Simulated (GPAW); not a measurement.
# Cu chain with a Cl atom on top of one atom: one junction, four ways to compute it

The conductance of a Cu chain with a Cl atom on top of one atom at zero bias, for electrons of each energy, on one geometry (GPAW), by PBE and DZP basis; PBE and SZP basis; PBE and SZ basis; LDA and DZP basis. SZ, SZP and DZP are atomic-orbital bases of growing size. The atoms stand where they were built, without relaxation. Both spins are treated alike.

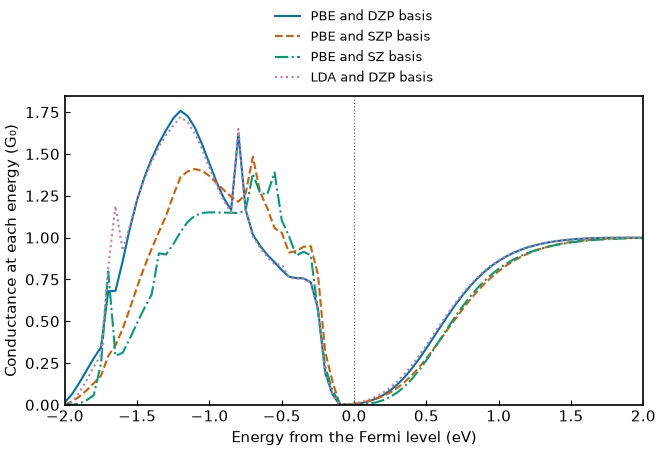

```
              run  conductance at the Fermi level (G₀ = 2e²/h)
PBE and DZP basis                                      0.00347
PBE and SZP basis                                      0.00618
 PBE and SZ basis                                     0.000177
LDA and DZP basis                                      0.00844
```

At the Fermi level the largest conductance, 0.00844 G₀ (LDA and DZP basis), is 48 times the smallest, 0.000177 G₀ (PBE and SZ basis). The largest difference from the first one anywhere in the window is 0.81 G₀. Peaks and dips narrower than the step between energies can be missed or misdrawn.

Measured cost of this study's runs, whether or not they are used above (GPAW, transmission, Cu11Cl, 12 atoms, k-mesh 1×1×3, transverse mesh 1×1), all on 1 thread of AMD EPYC 9R45 (Zen 5), shared host:

| level | basis | wall time |
| --- | --- | --- |
| PBE, LCAO | dzp | 25 s |
| PBE, LCAO | szp(dzp) | 23 s |
| PBE, LCAO | sz(dzp) | 17 s |
| LDA, LCAO | dzp | 22 s |
